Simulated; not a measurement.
InNH3 (SMILES [NH2][InH]): the energy, rung by rung

InNH3 has 5 atoms, charge 0, and is taken as a doublet. SMILES: `[NH2][InH]`. The shape was relaxed beforehand at wB97X-V/def2-SVP. This is one conformer, not always the lowest.

```xyz
5

N    -0.1783   -0.7750    0.1637
In    0.8160    0.9833    0.3417
H    -0.9169   -0.9477   -0.5130
H    -0.0156   -1.5951    0.7388
H     0.3447    2.2606   -0.7727
```

Quantity: the adiabatic electron affinity (to the singlet anion, shapes relaxed at wB97X-V/def2-SVP, no zero-point term), in eV. The values are calculated.

The electron affinity is E(neutral) − E(anion): positive where the electron is bound.

```tsv
level	kind	program	value (eV)	less CCSD(T)/def2-TZVPP	CPU time (all runs)
UHF/def2-TZVPP (core potential)	Hartree–Fock	unnamed code	0.38	-0.94	3.2 s
USVWN5/def2-TZVPP (core potential)	LDA	unnamed code	1.50	+0.18	3 s
UBLYP/def2-TZVPP (core potential)	GGA	unnamed code	1.41	+0.09	6.2 s
UB3LYP/def2-TZVPP (core potential)	global hybrid	unnamed code	1.49	+0.17	6.7 s
UPBE0-D4/def2-TZVPP (core potential)	global hybrid	unnamed code	1.31	-0.01	6.8 s
U-wB97M-V/def2-TZVPP (core potential)	range-separated hybrid	unnamed code	1.36	+0.04	26 s
UB2PLYP/def2-TZVPP (core potential)	double hybrid	unnamed code	1.37	+0.05	14 s
UMP2/def2-TZVPP (core potential)	perturbation theory	unnamed code	1.28	-0.04	6.8 s
UCCSD(T)/def2-TZVPP (core potential)	coupled cluster or CI	unnamed code	1.32	0.00	1.9 min
```

Differences are taken from UCCSD(T)/def2-TZVPP (core potential) for orientation; it has basis-set and higher-order errors of its own. Spin-orbit coupling, which can split open shells on such heavy atoms by tenths of an eV, is left out. The values span 0.38 to 1.50 eV. In the correlated wave-function rows the outer d shell of In is correlated, in sets not made for it. Times are those of the runs behind each value, whatever else they computed, on shared processors: orders of magnitude only.

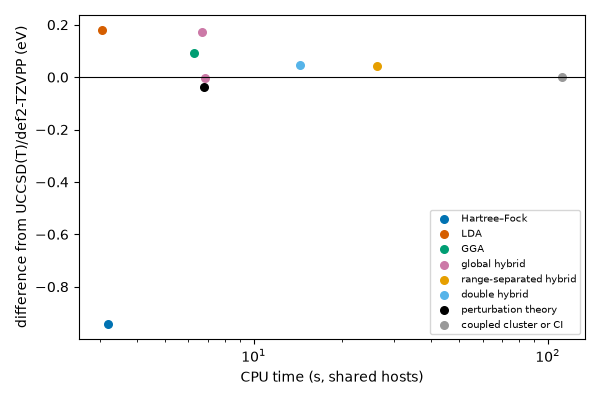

Difference from UCCSD(T)/def2-TZVPP against processor time, one point a level.
